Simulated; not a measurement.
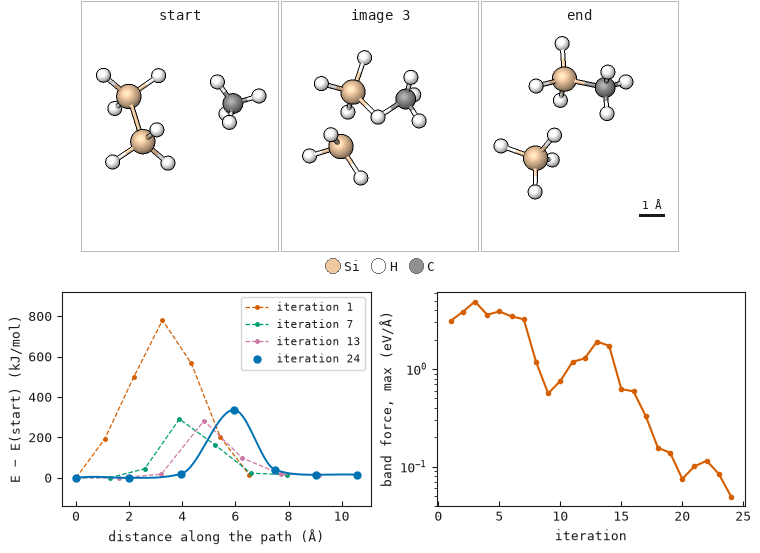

A search for the minimum-energy path of CH10Si2, made up of Si₂H₆ and CH4 by the nudged elastic band. Images are numbered from 0 (start) to 6 (end). The plot follows the band through its iterations. A ball-and-stick model, seen at a tilt.

Theory: RKS PBE0-D4/def2-SVP.

Input
```yaml
crystal:
  periodic: [false, false, false]
  atoms:
    - {symbol: Si, position_ang: [0.569483, 1.100630, 1.672046]}
    - {symbol: Si, position_ang: [1.423098, -0.805415, 0.619564]}
    - {symbol: H, position_ang: [-0.630006, 1.606564, 0.953287]}
    - {symbol: H, position_ang: [0.184382, 0.781644, 3.073324]}
    - {symbol: H, position_ang: [1.597932, 2.175486, 1.696236]}
    - {symbol: H, position_ang: [-0.835988, -0.936897, -2.178961]}
    - {symbol: C, position_ang: [-1.597735, -0.236583, -1.837409]}
    - {symbol: H, position_ang: [2.625657, -1.289486, 1.350304]}
    - {symbol: H, position_ang: [0.407789, -1.892025, 0.604811]}
    - {symbol: H, position_ang: [1.812805, -0.495144, -0.781818]}
    - {symbol: H, position_ang: [-2.414203, -0.207791, -2.558513]}
    - {symbol: H, position_ang: [-1.162182, 0.757942, -1.743114]}
    - {symbol: H, position_ang: [-1.980932, -0.559025, -0.869558]}
basis:
  gaussian: {orbitals: def2-SVP}
hamiltonian: {xc: pbe0, dispersion: d4}
neb:
  images: 5
  climbing: true
  max_iterations: 40
  initial_path: idpp
  final_atoms:
    - {symbol: Si, position_ang: [-0.857687, 1.310819, 0.708688]}
    - {symbol: Si, position_ang: [1.813662, -1.677655, 0.142155]}
    - {symbol: H, position_ang: [-1.218903, 2.734589, 0.947747]}
    - {symbol: H, position_ang: [-1.474492, 0.485401, 1.781745]}
    - {symbol: H, position_ang: [0.622077, 1.187732, 0.822961]}
    - {symbol: H, position_ang: [0.434526, -1.838508, 0.670367]}
    - {symbol: C, position_ang: [-1.441562, 0.756237, -0.978987]}
    - {symbol: H, position_ang: [2.660947, -1.003802, 1.156654]}
    - {symbol: H, position_ang: [2.377206, -3.016981, -0.166159]}
    - {symbol: H, position_ang: [1.772881, -0.863694, -1.099084]}
    - {symbol: H, position_ang: [-1.188940, -0.291836, -1.152587]}
    - {symbol: H, position_ang: [-0.974685, 1.353150, -1.765665]}
    - {symbol: H, position_ang: [-2.524930, 0.864449, -1.067634]}
```

Launched with:
```bash
dft run in.yaml --threads 4 --pin off --events-out ev --progress --plain --max-ram 9574MiB
```

**Judge this run.**

The run is converged, with reservations. The band converged in 24 iterations. The largest component of the band force went from 3.1 to 0.05 eV/Å. The climbing image converged on the top of the path. The largest force component is 0.27 eV/Å at the start and 0.28 eV/Å at the end; unless such forces sit on atoms held in place, that end is no minimum, and the barrier measured from it can be far off. The first iteration put the highest image at 780.5 kJ/mol. The energy climbs by 336.4 kJ/mol to image 3 and then falls by 320.8 kJ/mol, so the end point sits at +15.7 kJ/mol.

Limits of the set-up: the start holds two separate molecules, 2.9 Å apart at their closest, whose relative position is a soft coordinate.

The run took 2.7 min on 4 threads of AMD EPYC 7R43 64-Core, with other jobs on the host.
